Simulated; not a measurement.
## Electronic structure of DyAl₄Si₂Ir in real space

```cif
data_structure
_symmetry_space_group_name_H-M 'P 1'
_symmetry_Int_Tables_number 1
_cell_length_a 4.1081
_cell_length_b 4.1081
_cell_length_c 8.0996
_cell_angle_alpha 90.000
_cell_angle_beta 90.000
_cell_angle_gamma 90.000
_cell_volume 136.69
loop_
_atom_site_label
_atom_site_type_symbol
_atom_site_fract_x
_atom_site_fract_y
_atom_site_fract_z
_atom_site_occupancy
Dy1 Dy 0.00000 0.00000 0.50000 1
Ir1 Ir 0.00000 0.00000 0.00000 1
Al1 Al 0.00000 0.50000 0.16700 1
Al2 Al 0.50000 0.00000 0.16700 1
Al3 Al 0.00000 0.50000 0.83300 1
Al4 Al 0.50000 0.00000 0.83300 1
Si1 Si 0.50000 0.50000 0.35780 1
Si2 Si 0.50000 0.50000 0.64220 1
```

Space group P4/mmm; built by placing these elements on a known structure type; computed pressure about 6 GPa in this cell; the SCF solution may not be the lowest one; Hubbard U of 6.58 eV on Dy f and 1.98 eV on Ir d only; site moments Dy: +5.0 μB in one cell of 8 atoms (parallel moments, as they must be, since the calculation's own cell holds one magnetic site); spin-polarised.

Theory: DFT, PAW plane waves, PBE+U.

In a PAW calculation such maps are meaningful between the atoms, not at the nuclei.

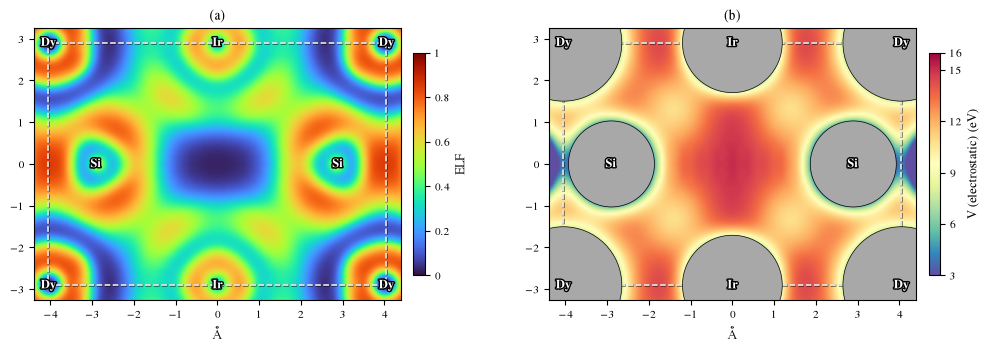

Figure 1. (a) ELF; (b) electrostatic potential energy of an electron on the (110) plane of the conventional cell. Grey discs cover the atomic cores in the potential map.

> Interpret the plot.

- The plane passes through Dy, Ir and Si nuclei.
- Dy–Si (3.12 Å): the ELF peaks at about 0.65 in the valence shell of Si, 1.0 Å from its nucleus, and drops to about 0.10 between the two atoms.
- The features right at Dy and Ir lie inside the PAW spheres, where the map follows smoothed inner orbitals and isn't to be read closely.
- Outside the cores the potential energy rises away from the atoms and is highest about 2.4 Å from the nearest atoms; its zero is arbitrary.

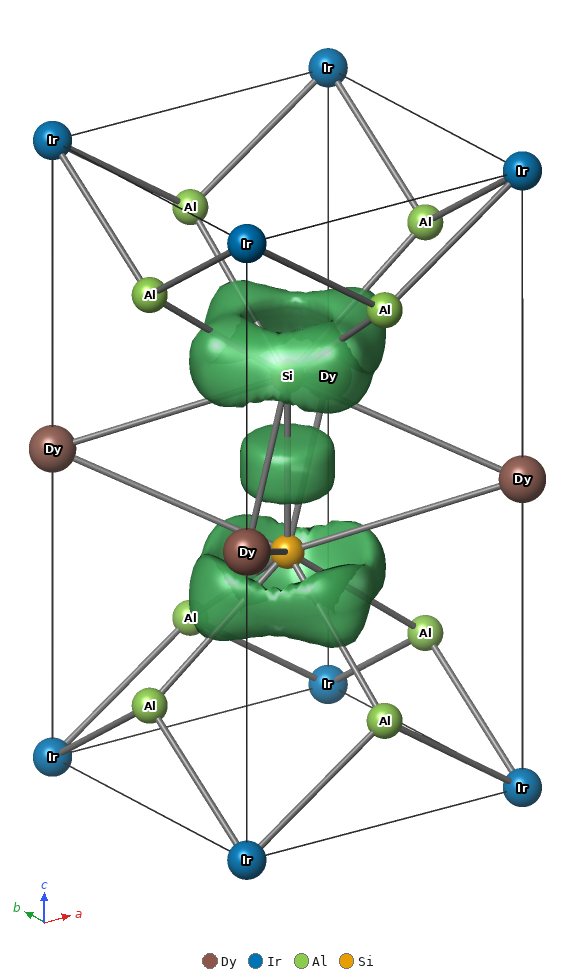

Figure 2. Isosurface of the ELF at 0.75 (green), seen at an oblique angle. Core shells are left out. Sticks mark near contacts.

> Describe the localisation domains.

The ELF exceeds this value in one region between bonded Si–Si atoms and two regions on Si in which the atom's valence shell and bonds are merged, counted in one cell of 8 atoms. Any copies at cell faces, edges or corners count once. Along the contacts the grid gives the following. Si–Si (2.30 Å): the ELF peaks at about 0.85 between the atoms. Al–Ir (2.46 Å): the ELF is about 0.45 at the midpoint.

> What Bader charges does the calculation give?

Electrons move from Dy and Al towards Ir and Si. Bader charges: Dy +1.46, Ir −4.83, Al +1.83 and Si −1.98 e.

The run behind this (8 atoms in its input) needed 13 min on one thread (processor not recorded). The program was a development build.
